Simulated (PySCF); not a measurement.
# CH₈B₄S: core binding energies at several levels of theory, part 2 of 4

PySCF 2.14.0. Atoms count from 0. Earlier steps stand in the parts before.

## 4. X-ray photoelectron lines: PBE0, X2C

The job: settings as JSON, then the geometry in Å.

```
{"job": {"kind": "xps", "xc": "PBE0"}, "charge": 0, "multiplicity": 1}
B     -2.678062     1.170146    -0.107965
B     -1.681637    -0.117473    -0.401331
C     -0.738041    -0.798620     0.657767
B      0.702779    -0.678278     0.087262
S      1.877711     0.488664     0.848500
B      3.371523     0.290227    -0.125242
H     -2.300157     2.314616    -0.243907
H     -3.832586     1.023547     0.232834
H     -1.661059    -0.567745    -1.533669
H     -0.861539    -0.438008     1.687714
H     -0.994508    -1.874312     0.576511
H      1.064745    -1.306573    -0.876555
H      3.406394    -0.484260    -1.046221
H      4.317848     0.964104     0.194308
```

Method: delta-SCF UKS PBE0, pcX-2 on the ionised atom, pcseg-1 elsewhere, spin-free X2C.

The program printed:

```text
ground state, core basis on atom 0 (B), 159 functions
  cycle   1  E = -541.09830346  |g| = 2.91e-01
  cycle   2  E = -541.10153527  |g| = 2.86e-01
  cycle   3  E = -541.12409534  |g| = 4.01e-02
  cycle   4  E = -541.12452782  |g| = 1.63e-02
  cycle   5  E = -541.12461647  |g| = 4.20e-03
  cycle   6  E = -541.12462219  |g| = 9.86e-04
  cycle   7  E = -541.12462224  |g| = 1.45e-04
  E(ground) = -541.12466474 Eh
hole in B 1s of atom 0
  cycle   1  E = -533.52393706  |g| = 1.15e+00
  cycle   2  E = -531.81314125  |g| = 1.71e+00
  cycle   3  E = -533.76311590  |g| = 4.52e-01
  cycle   4  E = -533.92684939  |g| = 1.11e-01
  cycle   5  E = -533.93454532  |g| = 6.84e-02
  cycle   6  E = -533.93724912  |g| = 3.35e-02
  cycle   7  E = -533.93811770  |g| = 1.66e-02
  cycle   8  E = -533.93842863  |g| = 9.19e-03
  cycle   9  E = -533.93866225  |g| = 5.99e-03
  cycle  10  E = -533.93873536  |g| = 2.79e-03
  cycle  11  E = -533.93874520  |g| = 4.59e-04
  E(ion) = -533.93880152 Eh   <S^2> = 0.9312   hole on atom = 1.000   binding energy = 195.537 eV
ground state, core basis on atom 1 (B), 159 functions
  cycle   1  E = -541.12554143  |g| = 4.43e-02
  cycle   2  E = -541.12554733  |g| = 6.33e-03
  cycle   3  E = -541.12554744  |g| = 5.83e-03
  cycle   4  E = -541.12555942  |g| = 3.40e-04
  E(ground) = -541.12562673 Eh
hole in B 1s of atom 1
  cycle   1  E = -533.52294862  |g| = 1.16e+00
  cycle   2  E = -531.64421229  |g| = 1.82e+00
  cycle   3  E = -533.77992570  |g| = 4.56e-01
  cycle   4  E = -533.93585286  |g| = 1.27e-01
  cycle   5  E = -533.94147608  |g| = 9.23e-02
  cycle   6  E = -533.94665804  |g| = 2.16e-02
  cycle   7  E = -533.94697848  |g| = 6.07e-03
  cycle   8  E = -533.94701755  |g| = 2.61e-03
  cycle   9  E = -533.94703115  |g| = 1.33e-03
  cycle  10  E = -533.94703665  |g| = 5.54e-04
  cycle  11  E = -533.94703653  |g| = 1.81e-04
  E(ion) = -533.94712165 Eh   <S^2> = 0.7810   hole on atom = 1.000   binding energy = 195.337 eV
ground state, core basis on atom 2 (C), 159 functions
  cycle   1  E = -541.13162938  |g| = 5.74e-02
  cycle   2  E = -541.13162076  |g| = 1.06e-02
  cycle   3  E = -541.13160983  |g| = 1.25e-02
  cycle   4  E = -541.13165065  |g| = 6.86e-04
  cycle   5  E = -541.13165205  |g| = 8.04e-05
  E(ground) = -541.13162396 Eh
hole in C 1s of atom 2
  cycle   1  E = -529.91939062  |g| = 1.52e+00
  cycle   2  E = -529.49904838  |g| = 1.62e+00
  cycle   3  E = -530.44686481  |g| = 2.82e-01
  cycle   4  E = -530.47537309  |g| = 1.35e-01
  cycle   5  E = -530.48749525  |g| = 2.72e-02
  cycle   6  E = -530.48793606  |g| = 3.93e-03
  cycle   7  E = -530.48794777  |g| = 1.46e-03
  cycle   8  E = -530.48795033  |g| = 6.39e-04
  cycle   9  E = -530.48795054  |g| = 3.20e-04
  E(ion) = -530.48791267 Eh   <S^2> = 0.7620   hole on atom = 1.000   binding energy = 289.630 eV
ground state, core basis on atom 3 (B), 159 functions
  cycle   1  E = -541.12704731  |g| = 4.64e-02
  cycle   2  E = -541.12703290  |g| = 1.69e-02
  cycle   3  E = -541.12705728  |g| = 1.41e-02
  cycle   4  E = -541.12711802  |g| = 1.17e-03
  cycle   5  E = -541.12711765  |g| = 1.89e-04
  E(ground) = -541.12712011 Eh
hole in B 1s of atom 3
  cycle   1  E = -533.49239214  |g| = 1.17e+00
  cycle   2  E = -531.57602255  |g| = 1.96e+00
  cycle   3  E = -533.79112754  |g| = 4.31e-01
  cycle   4  E = -533.91952402  |g| = 1.21e-01
  cycle   5  E = -533.92844427  |g| = 5.18e-02
  cycle   6  E = -533.93006644  |g| = 2.00e-02
  cycle   7  E = -533.93039198  |g| = 6.86e-03
  cycle   8  E = -533.93045644  |g| = 2.98e-03
  cycle   9  E = -533.93049350  |g| = 1.72e-03
  cycle  10  E = -533.93050926  |g| = 9.25e-04
  cycle  11  E = -533.93051070  |g| = 3.44e-04
  E(ion) = -533.93054285 Eh   <S^2> = 0.8063   hole on atom = 1.000   binding energy = 195.829 eV
ground state, core basis on atom 4 (S), 170 functions
  cycle   1  E = -541.26788966  |g| = 2.77e-01
  cycle   2  E = -541.26797788  |g| = 2.70e-02
  cycle   3  E = -541.26798322  |g| = 1.78e-02
  cycle   4  E = -541.26803971  |g| = 4.79e-03
  cycle   5  E = -541.26804787  |g| = 7.82e-04
  cycle   6  E = -541.26804840  |g| = 8.16e-05
  E(ground) = -541.26818375 Eh
hole in S 1s of atom 4
  cycle   1  E = -449.12954533  |g| = 5.13e+00
  cycle   2  E = -449.62920605  |g| = 2.02e+00
  cycle   3  E = -450.11012856  |g| = 6.84e-01
  cycle   4  E = -450.31536365  |g| = 2.11e-01
  cycle   5  E = -450.33941342  |g| = 4.47e-02
  cycle   6  E = -450.34039271  |g| = 1.12e-02
  cycle   7  E = -450.34045144  |g| = 4.44e-03
  cycle   8  E = -450.34046172  |g| = 2.59e-04
  E(ion) = -450.34065440 Eh   <S^2> = 0.7515   hole on atom = 1.000   binding energy = 2474.264 eV
hole in S 2p of atom 4
  cycle   1  E = -534.61594834  |g| = 1.52e+00
  cycle   2  E = -534.66244815  |g| = 1.12e+00
  cycle   3  E = -535.03310594  |g| = 1.72e-01
  cycle   4  E = -535.04808147  |g| = 7.71e-02
  cycle   5  E = -535.05126126  |g| = 2.21e-02
  cycle   6  E = -535.05151810  |g| = 3.14e-03
  cycle   7  E = -535.05152372  |g| = 9.59e-04
  cycle   8  E = -535.05152401  |g| = 1.70e-04
  E(ion) = -535.05168263 Eh   <S^2> = 0.7522   hole on atom = 1.001   binding energy = 169.160 eV
  2p3/2 = 168.794 eV   2p1/2 = 170.012 eV
ground state, core basis on atom 5 (B), 159 functions
  cycle   1  E = -541.12649432  |g| = 4.51e-02
  cycle   2  E = -541.12648373  |g| = 1.40e-02
  cycle   3  E = -541.12648415  |g| = 1.39e-02
  cycle   4  E = -541.12654767  |g| = 1.03e-03
  cycle   5  E = -541.12654800  |g| = 2.08e-04
  E(ground) = -541.12639659 Eh
hole in B 1s of atom 5
  cycle   1  E = -533.49633010  |g| = 1.16e+00
  cycle   2  E = -531.51035622  |g| = 1.87e+00
  cycle   3  E = -533.72787002  |g| = 4.89e-01
  cycle   4  E = -533.91771919  |g| = 1.19e-01
  cycle   5  E = -533.92606089  |g| = 5.75e-02
  cycle   6  E = -533.92836447  |g| = 2.44e-02
  cycle   7  E = -533.92898034  |g| = 1.05e-02
  cycle   8  E = -533.92940109  |g| = 9.59e-03
  cycle   9  E = -533.92979815  |g| = 5.77e-03
  cycle  10  E = -533.93003896  |g| = 4.44e-03
  cycle  11  E = -533.93005958  |g| = 2.10e-03
  cycle  12  E = -533.93006506  |g| = 6.14e-04
  cycle  13  E = -533.93006433  |g| = 1.14e-04
  E(ion) = -533.92991683 Eh   <S^2> = 0.9704   hole on atom = 1.000   binding energy = 195.826 eV
```

Wall time 58 s (1 thread of Arm Neoverse V1, shared host); peak memory 0.74 GiB.

Binding energies by hole, beside the orbital energy of the ground state; the difference holds orbital relaxation and, for a density functional, its self-interaction error:

```tsv
hole	stands for	environment	ΔSCF (eV; 2p as the shell's mean)	−ε (eV)	⟨S²⟩
B1s on B0	B0	boron bonded to B, 2 H	195.54 (doubtful)	184.7	0.931
B1s on B1	B1	boron bonded to C, B, H	195.34	184.8	0.781
C1s on C2	C2	sp3 CH2 bonded to 2 B	289.63	278.1	0.762
B1s on B3	B3	boron bonded to C, S, H	195.83	185.7	0.806
S1s on S4	S4	sulfur bonded to 2 B	2474.26	2429.9	0.752
S2p on S4	S4	sulfur bonded to 2 B	169.20	161.6	0.752
B1s on B5	B5	boron bonded to S, 2 H	195.83 (doubtful)	185.5	0.970
```

Doubtful: the ion did not converge, its hole moved, or its ⟨S²⟩ is well above 0.75.

With the spin-orbit splitting: S4 2p3/2 168.79, 2p1/2 170.01 eV. The table gives each 2p level as the mean over the whole 2p shell (two parts 2p3/2, one part 2p1/2), which differs a little from the single hole in the log.

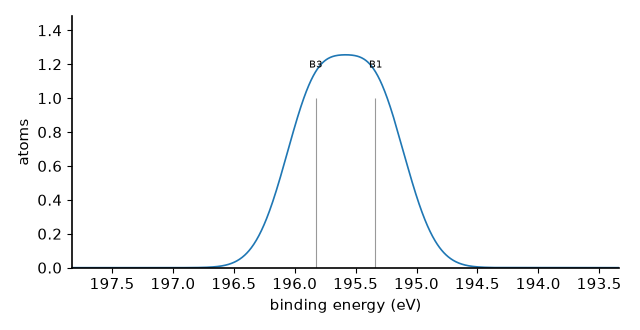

The B1s photoelectron lines, weighted by the number of atoms. Only 2 of the 4 B atoms are covered by sound results. Lines are broadened to a width of 0.60 eV (Gaussian).

## 5. Core holes by ΔSCF: PBE, X2C

Settings changed since step 4:

```diff
@@ -1,2 +1,2 @@
-{"job": {"kind": "xps", "xc": "PBE0"}, "charge": 0, "multiplicity": 1}
+{"job": {"kind": "xps", "xc": "PBE"}, "charge": 0, "multiplicity": 1}
 B     -2.678062     1.170146    -0.107965
```

Method: delta-SCF UKS PBE, pcX-2 on the ionised atom, pcseg-1 elsewhere, spin-free X2C.

The program printed:

```text
ground state, core basis on atom 0 (B), 159 functions
  cycle   1  E = -540.99717471  |g| = 4.16e-01
  cycle   2  E = -540.94861850  |g| = 5.91e-01
  cycle   3  E = -541.05072683  |g| = 9.63e-02
  cycle   4  E = -541.05362443  |g| = 3.23e-02
  cycle   5  E = -541.05395562  |g| = 1.23e-02
  cycle   6  E = -541.05400674  |g| = 3.00e-03
  cycle   7  E = -541.05401139  |g| = 7.21e-04
  cycle   8  E = -541.05400837  |g| = 2.39e-04
  E(ground) = -541.05406435 Eh
hole in B 1s of atom 0
  cycle   1  E = -533.46156174  |g| = 1.15e+00
  cycle   2  E = -530.81641424  |g| = 2.14e+00
  cycle   3  E = -533.68015697  |g| = 4.71e-01
  cycle   4  E = -532.75455854  |g| = 9.01e-01
  cycle   5  E = -533.82598497  |g| = 2.51e-01
  cycle   6  E = -533.86885347  |g| = 1.26e-01
  cycle   7  E = -533.70514482  |g| = 3.68e-01
  cycle   8  E = -533.75405947  |g| = 3.07e-01
  cycle   9  E = -533.77617139  |g| = 2.81e-01
  cycle  10  E = -533.77858806  |g| = 2.79e-01
  cycle  11  E = -533.77565639  |g| = 2.82e-01
  cycle  12  E = -533.76263352  |g| = 2.91e-01
  cycle  13  E = -533.76257054  |g| = 2.93e-01
  cycle  14  E = -533.89080446  |g| = 3.58e-02
  cycle  15  E = -533.88208489  |g| = 9.72e-02
  cycle  16  E = -533.88507010  |g| = 7.97e-02
  cycle  17  E = -533.89218101  |g| = 2.06e-02
  cycle  18  E = -533.89272063  |g| = 2.85e-03
  cycle  19  E = -533.89254120  |g| = 1.24e-02
  cycle  20  E = -533.89273408  |g| = 1.37e-03
  cycle  21  E = -533.89273474  |g| = 8.78e-04
  cycle  22  E = -533.89273498  |g| = 7.27e-04
  cycle  23  E = -533.89273616  |g| = 4.26e-04
  E(ion) = -533.89281869 Eh   <S^2> = 1.0489   hole on atom = 1.000   binding energy = 194.867 eV
ground state, core basis on atom 1 (B), 159 functions
  cycle   1  E = -541.05480114  |g| = 5.52e-02
  cycle   2  E = -541.05477974  |g| = 1.17e-02
  cycle   3  E = -541.05474471  |g| = 1.53e-02
  cycle   4  E = -541.05482733  |g| = 1.06e-03
  cycle   5  E = -541.05482823  |g| = 2.70e-04
  E(ground) = -541.05491465 Eh
hole in B 1s of atom 1
  cycle   1  E = -533.46121981  |g| = 1.17e+00
  cycle   2  E = -530.76364550  |g| = 2.20e+00
  cycle   3  E = -533.70181335  |g| = 4.73e-01
  cycle   4  E = -533.53803301  |g| = 5.89e-01
  cycle   5  E = -533.87765980  |g| = 1.32e-01
  cycle   6  E = -533.88989642  |g| = 8.68e-02
  cycle   7  E = -533.89091215  |g| = 5.91e-02
  cycle   8  E = -533.89520972  |g| = 1.46e-02
  cycle   9  E = -533.89535951  |g| = 6.05e-03
  cycle  10  E = -533.89538590  |g| = 2.06e-03
  cycle  11  E = -533.89538998  |g| = 6.93e-04
  cycle  12  E = -533.89538989  |g| = 2.52e-04
  E(ion) = -533.89550654 Eh   <S^2> = 0.8162   hole on atom = 1.000   binding energy = 194.817 eV
ground state, core basis on atom 2 (C), 159 functions
  cycle   1  E = -541.06073575  |g| = 7.17e-02
  cycle   2  E = -541.06067401  |g| = 1.87e-02
  cycle   3  E = -541.06050863  |g| = 3.01e-02
  cycle   4  E = -541.06076487  |g| = 2.29e-03
  cycle   5  E = -541.06076812  |g| = 4.08e-04
  E(ground) = -541.06074557 Eh
hole in C 1s of atom 2
  cycle   1  E = -529.85634584  |g| = 1.53e+00
  cycle   2  E = -528.57155752  |g| = 2.14e+00
  cycle   3  E = -530.29776263  |g| = 4.47e-01
  cycle   4  E = -530.28347299  |g| = 4.51e-01
  cycle   5  E = -530.42546218  |g| = 7.38e-02
  cycle   6  E = -530.42842812  |g| = 2.38e-02
  cycle   7  E = -530.42877575  |g| = 7.62e-03
  cycle   8  E = -530.42881680  |g| = 2.40e-03
  cycle   9  E = -530.42881999  |g| = 5.20e-04
  cycle  10  E = -530.42881959  |g| = 1.91e-04
  E(ion) = -530.42878950 Eh   <S^2> = 0.7600   hole on atom = 1.000   binding energy = 289.310 eV
ground state, core basis on atom 3 (B), 159 functions
  cycle   1  E = -541.05598756  |g| = 5.70e-02
  cycle   2  E = -541.05583002  |g| = 2.68e-02
  cycle   3  E = -541.05571379  |g| = 3.22e-02
  cycle   4  E = -541.05606293  |g| = 4.32e-03
  cycle   5  E = -541.05606860  |g| = 6.23e-04
  cycle   6  E = -541.05606923  |g| = 1.18e-04
  E(ground) = -541.05607963 Eh
hole in B 1s of atom 3
  cycle   1  E = -533.43362911  |g| = 1.18e+00
  cycle   2  E = -530.64716142  |g| = 2.33e+00
  cycle   3  E = -533.71624628  |g| = 4.52e-01
  cycle   4  E = -533.47896199  |g| = 6.57e-01
  cycle   5  E = -533.85791716  |g| = 1.49e-01
  cycle   6  E = -533.86185496  |g| = 1.55e-01
  cycle   7  E = -533.87966149  |g| = 3.08e-02
  cycle   8  E = -533.88037803  |g| = 8.82e-03
  cycle   9  E = -533.88042852  |g| = 2.87e-03
  cycle  10  E = -533.88043564  |g| = 1.25e-03
  cycle  11  E = -533.88043736  |g| = 9.28e-04
  cycle  12  E = -533.88043788  |g| = 4.21e-04
  E(ion) = -533.88048754 Eh   <S^2> = 0.8151   hole on atom = 1.000   binding energy = 195.258 eV
ground state, core basis on atom 4 (S), 170 functions
  cycle   1  E = -541.19780775  |g| = 3.53e-01
  cycle   2  E = -541.19787644  |g| = 4.29e-02
  cycle   3  E = -541.19779260  |g| = 3.52e-02
  cycle   4  E = -541.19804089  |g| = 9.77e-03
  cycle   5  E = -541.19807106  |g| = 2.89e-03
  cycle   6  E = -541.19807199  |g| = 4.56e-04
  E(ground) = -541.19821873 Eh
hole in S 1s of atom 4
  cycle   1  E = -449.09725745  |g| = 5.17e+00
  cycle   2  E = -446.91241300  |g| = 2.93e+00
  cycle   3  E = -434.78910404  |g| = 3.06e+00
  cycle   4  E = -446.87153154  |g| = 1.51e+00
  cycle   5  E = -447.44596925  |g| = 1.32e+00
  cycle   6  E = -450.17102941  |g| = 4.62e-01
  cycle   7  E = -450.29935316  |g| = 1.74e-01
  cycle   8  E = -450.30943411  |g| = 1.18e-01
  cycle   9  E = -450.31771974  |g| = 1.30e-02
  cycle  10  E = -450.31783390  |g| = 3.82e-03
  cycle  11  E = -450.31783989  |g| = 2.03e-03
  cycle  12  E = -450.31784235  |g| = 5.70e-04
  cycle  13  E = -450.31784234  |g| = 2.21e-04
  E(ion) = -450.31807297 Eh   <S^2> = 0.7512   hole on atom = 1.000   binding energy = 2472.975 eV
hole in S 2p of atom 4
  cycle   1  E = -534.55501436  |g| = 1.53e+00
  cycle   2  E = -532.22836693  |g| = 2.05e+00
  cycle   3  E = -530.89373865  |g| = 1.99e+00
  cycle   4  E = -534.93385647  |g| = 2.88e-01
  cycle   5  E = -534.97446495  |g| = 1.66e-01
  cycle   6  E = -534.99183617  |g| = 6.25e-02
  cycle   7  E = -534.99394435  |g| = 1.96e-02
  cycle   8  E = -534.99418133  |g| = 6.42e-03
  cycle   9  E = -534.99420407  |g| = 1.21e-03
  cycle  10  E = -534.99420464  |g| = 4.14e-04
  E(ion) = -534.99438868 Eh   <S^2> = 0.7514   hole on atom = 1.001   binding energy = 168.815 eV
  2p3/2 = 168.458 eV   2p1/2 = 169.686 eV
ground state, core basis on atom 5 (B), 159 functions
  cycle   1  E = -541.05562308  |g| = 5.58e-02
  cycle   2  E = -541.05550272  |g| = 2.27e-02
  cycle   3  E = -541.05529669  |g| = 3.27e-02
  cycle   4  E = -541.05568111  |g| = 2.90e-03
  cycle   5  E = -541.05568501  |g| = 7.01e-04
  cycle   6  E = -541.05568402  |g| = 1.04e-04
  E(ground) = -541.05548205 Eh
hole in B 1s of atom 5
  cycle   1  E = -533.43829447  |g| = 1.17e+00
  cycle   2  E = -530.71607372  |g| = 2.22e+00
  cycle   3  E = -533.64960753  |g| = 5.17e-01
  cycle   4  E = -532.78226822  |g| = 8.95e-01
  cycle   5  E = -533.83254443  |g| = 2.11e-01
  cycle   6  E = -533.85068111  |g| = 1.88e-01
  cycle   7  E = -533.70373082  |g| = 3.68e-01
  cycle   8  E = -533.81339740  |g| = 2.38e-01
  cycle   9  E = -533.84903278  |g| = 1.70e-01
  cycle  10  E = -533.87730065  |g| = 6.53e-02
  cycle  11  E = -533.88127889  |g| = 2.96e-02
  cycle  12  E = -533.88203146  |g| = 1.22e-02
  cycle  13  E = -533.88220034  |g| = 2.57e-03
  cycle  14  E = -533.88217281  |g| = 5.78e-03
  cycle  15  E = -533.88221491  |g| = 1.10e-03
  cycle  16  E = -533.88221582  |g| = 3.50e-04
  E(ion) = -533.88202740 Eh   <S^2> = 1.0119   hole on atom = 1.000   binding energy = 195.200 eV
```

Wall time 34 s (1 thread of Arm Neoverse V1, shared host); peak memory 0.68 GiB.

The holes in one table. −ε is the ground-state orbital energy:

```tsv
hole	stands for	environment	ΔSCF (eV; 2p as the shell's mean)	−ε (eV)	⟨S²⟩
B1s on B0	B0	boron bonded to B, 2 H	194.87 (doubtful)	177.2	1.049
B1s on B1	B1	boron bonded to C, B, H	194.82	177.3	0.816
C1s on C2	C2	sp3 CH2 bonded to 2 B	289.31	269.0	0.760
B1s on B3	B3	boron bonded to C, S, H	195.26	178.0	0.815
S1s on S4	S4	sulfur bonded to 2 B	2472.97	2403.2	0.751
S2p on S4	S4	sulfur bonded to 2 B	168.87	155.0	0.751
B1s on B5	B5	boron bonded to S, 2 H	195.20 (doubtful)	177.9	1.012
```

Doubtful: the ion did not converge, its hole moved, or its ⟨S²⟩ is well above 0.75.

With the spin-orbit splitting: S4 2p3/2 168.46, 2p1/2 169.69 eV. The table gives each 2p level as the mean over the whole 2p shell (two parts 2p3/2, one part 2p1/2), which differs a little from the single hole in the log.

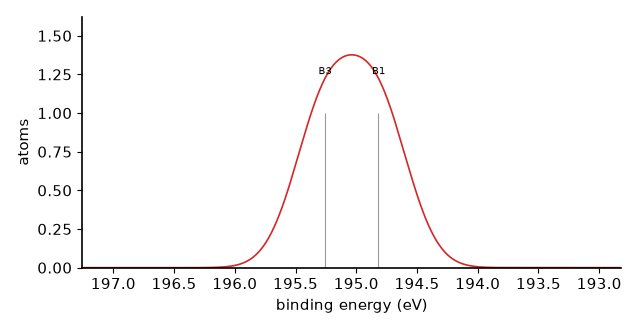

The B1s photoelectron lines, weighted by the number of atoms. Only 2 of the 4 B atoms are covered by sound results. Lines are broadened to a width of 0.60 eV (Gaussian).

(Continued in part 3 of 4.)
